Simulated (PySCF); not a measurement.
**C3H11AsOSi: NMR shielding calculation**

The run: NMR shielding calculation of C3H11AsOSi, SMILES CC(C)O[SiH2][AsH2]. Method and program: GIAO PBE0/6-31G* NMR shielding, non-relativistic, gas phase (PySCF 2.14.0).

The geometry comes from this level: GFN2-xTB. It belongs to a series of runs on one base structure; here: PBE0/6-31G*; conv 1e-11. Figures and captions count atoms from 1; the log counts them from 0 in places.

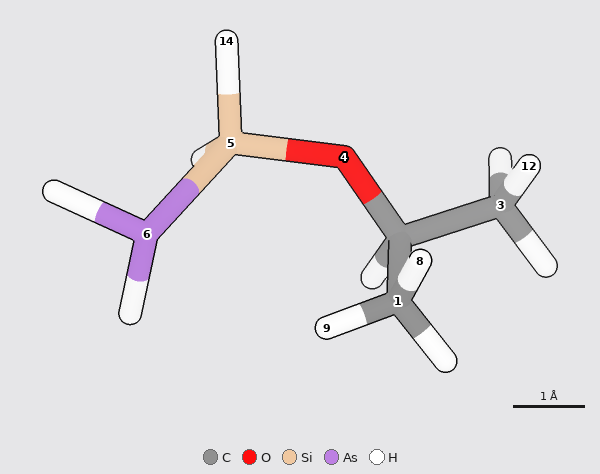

Fig. 1: The structure (stick view, seen at a tilt; atoms are numbered from 1 in the order of the input). Bond lengths as drawn: As–H 1.50 to 1.51 Å, As–Si 2.33 Å, C–C 1.53 Å, C–H 1.09 to 1.10 Å, C–O 1.40 Å, H–Si 1.46 to 1.48 Å and O–Si 1.62 Å.

Input file
```
{"job": {"kind": "nmr", "xc": "PBE0", "basis": "6-31G*", "pop": false, "scf": {"conv": 1e-11}}, "charge": 0, "multiplicity": 1}
C     -0.949009     1.318362     0.224242
C     -0.868508    -0.139336    -0.224374
C     -2.227166    -0.826163    -0.113627
O      0.040486    -0.849888     0.572056
Si     1.658184    -0.946139     0.481067
As     2.678168     1.110776     0.863396
H     -1.707627     1.846702    -0.346544
H     -1.205109     1.359565     1.280852
H      0.011025     1.817171     0.077217
H     -0.532556    -0.176712    -1.272044
H     -2.954605    -0.329750    -0.749975
H     -2.570433    -0.795266     0.917380
H     -2.139458    -1.866179    -0.416913
H      1.872173    -1.896630     1.570187
H      2.037155    -1.561776    -0.805997
H      4.052781     0.516033     0.824565
H      2.797501     1.431259    -0.604882
```

The first line tells a small driver script what to run in PySCF; the rest is the geometry in Å.

Run on 1 CPU thread, shared host.

Command:
```bash
OMP_NUM_THREADS=1 python <driver script> task.json out
```

Log
```
final grid: 128928 points
cycle   1  E = -2720.5215463867  dE = -2.344e-01  |g| = 7.023e-01  |ddm| = 3.569e+00
cycle   2  E = -2720.3767369434  dE =  1.448e-01  |g| = 1.103e+00  |ddm| = 1.926e+00
cycle   3  E = -2720.6200300522  dE = -2.433e-01  |g| = 1.214e-01  |ddm| = 1.372e+00
cycle   4  E = -2720.6230058096  dE = -2.976e-03  |g| = 3.482e-02  |ddm| = 1.395e-01
cycle   5  E = -2720.6233037098  dE = -2.979e-04  |g| = 7.037e-03  |ddm| = 3.662e-02
cycle   6  E = -2720.6233120926  dE = -8.383e-06  |g| = 8.341e-04  |ddm| = 6.277e-03
cycle   7  E = -2720.6233122349  dE = -1.423e-07  |g| = 2.693e-04  |ddm| = 1.125e-03
cycle   8  E = -2720.6233122528  dE = -1.785e-08  |g| = 8.670e-05  |ddm| = 3.710e-04
cycle   9  E = -2720.6233122545  dE = -1.780e-09  |g| = 1.670e-05  |ddm| = 9.752e-05
cycle  10  E = -2720.6233122546  dE = -8.185e-11  |g| = 3.903e-06  |ddm| = 2.232e-05
cycle  11  E = -2720.6233122546  dE =  5.457e-12  |g| = 1.042e-06  |ddm| = 7.171e-06
converged SCF energy = -2720.6233122546

GIAO shielding tensors (ppm)
atom      isotropic    diamagn.    paramagn.     s11        s22        s33       span
  0 C      170.017     250.891     -80.874    155.367    164.541    190.143     34.776
  1 C      130.584     238.486    -107.902    102.279    120.726    168.746     66.467
  2 C      169.865     249.373     -79.508    151.381    163.569    194.645     43.264
  3 O      285.369     391.680    -106.311    242.129    295.242    318.737     76.608
  4 Si     408.778     881.688    -472.910    347.988    395.551    482.794    134.806
  5 As    2050.678    2879.227    -828.549   1944.541   2044.687   2162.804    218.263
  6 H       31.403      31.273       0.130     26.892     29.913     37.405     10.513
  7 H       31.213      31.302      -0.088     28.485     30.172     34.983      6.498
  8 H       31.077      32.370      -1.293     25.154     31.134     36.944     11.789
  9 H       28.230      31.227      -2.997     25.272     28.063     31.353      6.081
 10 H       31.516      30.272       1.245     27.352     29.496     37.701     10.349
 11 H       31.176      30.351       0.825     28.235     29.799     35.495      7.260
 12 H       30.994      30.010       0.984     26.874     29.260     36.847      9.973
 13 H       26.646      29.757      -3.111     21.902     25.793     32.244     10.342
 14 H       26.138      30.071      -3.933     21.166     25.597     31.651     10.485
 15 H       30.611      28.156       2.456     23.392     24.255     44.187     20.794
 16 H       30.083      30.305      -0.222     22.761     25.820     41.667     18.906
```

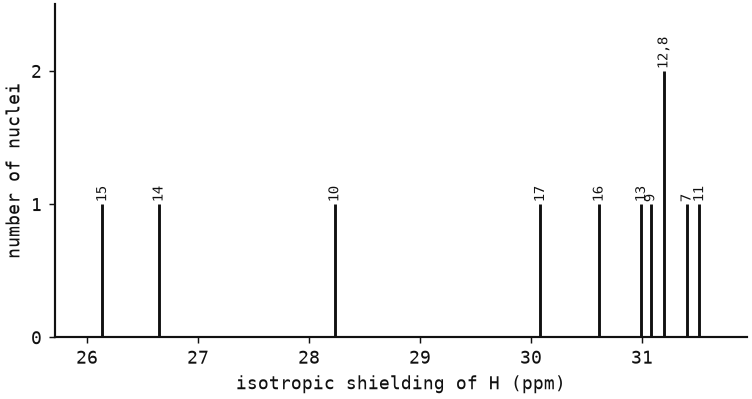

Fig. 2: Isotropic shieldings of the hydrogen nuclei in this fixed geometry, labelled by atom number; shielding grows to the right, so chemical shift grows to the left. The least shielded is H15 (26.1 ppm), the most shielded H11 (31.5 ppm).

Results in brief

```json
{"quantity": "outcome", "value": "converged"}
{"quantity": "total energy", "value": "−2720.623312 hartree"}
{"quantity": "HOMO", "value": "−7.16 eV"}
{"quantity": "LUMO", "value": "0.38 eV"}
{"quantity": "dipole moment", "value": "1.30 D"}
{"quantity": "isotropic shielding, C", "value": "130.6 to 170.0 ppm"}
{"quantity": "isotropic shielding, O", "value": "285.4 ppm"}
{"quantity": "isotropic shielding, Si", "value": "408.8 ppm"}
{"quantity": "isotropic shielding, As", "value": "2050.7 ppm"}
{"quantity": "isotropic shielding, H", "value": "26.1 to 31.5 ppm"}
{"quantity": "wall time", "value": "18 s"}
{"quantity": "peak memory", "value": "0.68 GiB"}
```

Remarks

Settings chosen away from the usual ones: PBE0/6-31G*; conv 1e-11. Spin–orbit coupling is left out, which matters for the heavy atoms.

Hardware: one thread of Arm Neoverse V1. The machine was shared with other jobs.
